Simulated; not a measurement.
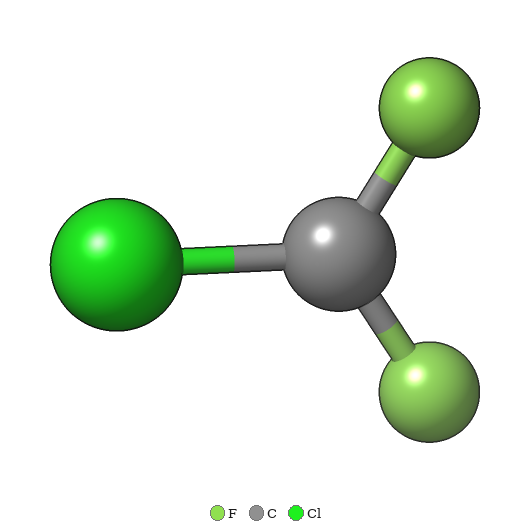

Simulated data, not a measurement (program: the program).

The picture shows a molecular structure as a ball-and-stick model. Every bond is drawn as one stick, whatever its order.

The species has charge +1 and is a spin singlet.

Q: Count the atoms of each element.

A: CClF2(+), 4 atoms: 1 carbon, 1 chlorine and 2 fluorine.

Q: Count the bonded pairs by element.

A: 2 C–F, 1 C–Cl. Sticks follow a distance rule.

Q: Which point group does it belong to?

A: C2v.

Q: How many atoms are distinct by symmetry?

A: 3: 2 F, 1 C, 1 Cl.

The run behind this (4 atoms in its input) took 4.7 s of wall time on 2 threads of Arm Neoverse V1. The host was shared, and the program was a development build.
